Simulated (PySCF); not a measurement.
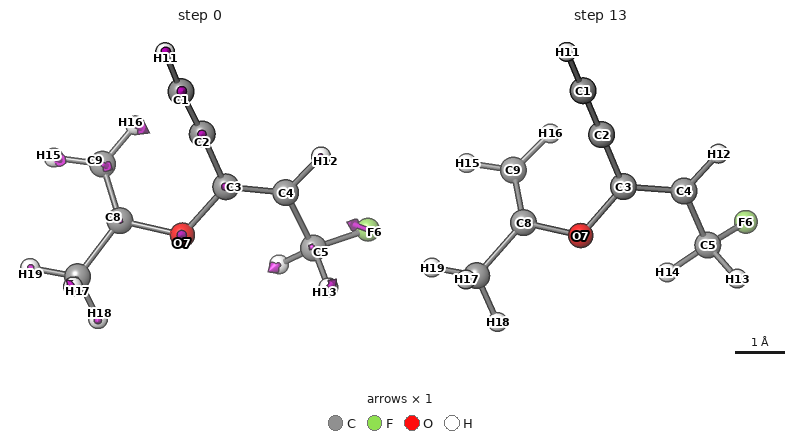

The structure of C₈H₉FO before (left) and after (right) a relaxation, at one scale. The purple arrows give the displacements, at their true length.

The picture is a ball-and-stick view, seen at a tilt.

The start comes from GFN2-xTB. Its atoms were then displaced at random by about 0.01 Å.

Computed with PBE0-D3(BJ)/def2-SVP geometry optimisation, gas phase in PySCF. 

**Describe what moved and what it gained.**

Over 13 geometry steps the energy falls by 0.271 eV. The largest move after the best rigid fit is that of the F atom, 0.62 Å. Largest moves by element: F 0.62 Å, H 0.50 Å, C 0.33 Å, O 0.27 Å. Among the contacts that change: C–C 1.293 → 1.343 Å, C–C 1.182 → 1.212 Å, C–H 1.063 → 1.090 Å, C–O 1.392 → 1.369 Å. Among the angles between lasting bonds that change: H–C–H 111.9° → 108.1°, C–C–H 176.1° → 179.8°, C–C–H 115.1° → 117.6°. Among other motions, groups turn about C–O by about 20°.

Timing: the PBE0-D3(BJ)/def2-SVP geometry optimisation behind this (19 atoms in its input) took 7.3 min of wall time on one thread of Arm Neoverse N1, with a peak memory of 0.78 GiB. The host was shared with other jobs.
